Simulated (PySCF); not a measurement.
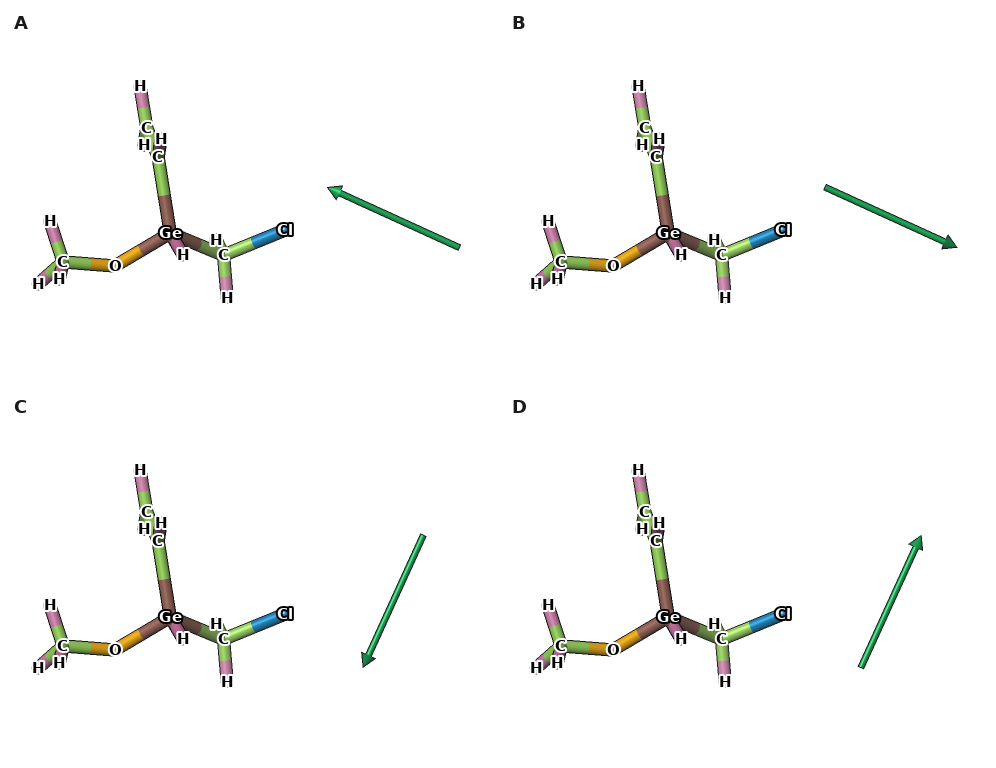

The same molecule four times, each with an arrow. Computed geometry: GFN2-xTB optimisation. No frequency run is at hand to confirm it as a minimum. Properties computed with B3LYP/def2-SVPD, gas phase (PySCF 2.14.0).

**Which arrow points along the dipole moment, from the negative to the positive end?**

A. The dipole moment is 1.94 D.

The geometry is semi-empirical. Around Ge such bond lengths and angles can be off by a tenth of an ångström or more and by several degrees, and values that hang on the shape move with them.

Timing: the TDDFT B3LYP/def2-SVPD run behind this (16 atoms in its input) took 66 s of wall time on one thread of Arm Neoverse V2, with a peak memory of 0.96 GiB. The host was shared with other jobs, which can slow a run.
